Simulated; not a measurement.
# Band structure of 1T-SrI₂ monolayer

1T-SrI₂ monolayer; a = 4.720 Å in the plane. These bands were calculated with the PBE functional (a plane-wave cutoff of 420 eV and 12 × 12 × 1 k-points). Zero is the top of the valence band.

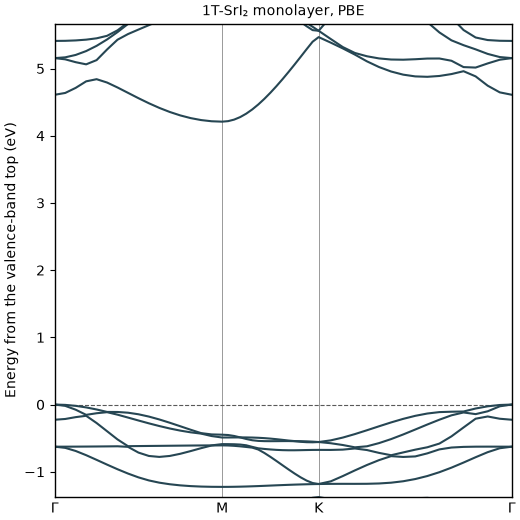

## Read from the plot

1. Where on the path is the highest filled state?
2. Where does the lowest empty state lie?
3. Is the gap on this path direct, and how large is it?

## Answers

1. At Γ.
2. At M.
3. Indirect, 4.21 eV; the smallest vertical gap is 4.61 eV.

PBE as a rule gives too small a gap, so the measured one is probably larger. Spin–orbit coupling is left out.

Cost of the run (SCF, bands and DOS, PBE-D3(BJ), SrI2, 3 atoms, k-mesh 12×12×1, cutoff 420 eV): 23 s of wall time on 4 threads of AMD EPYC 7R43 (Zen 3), shared host.
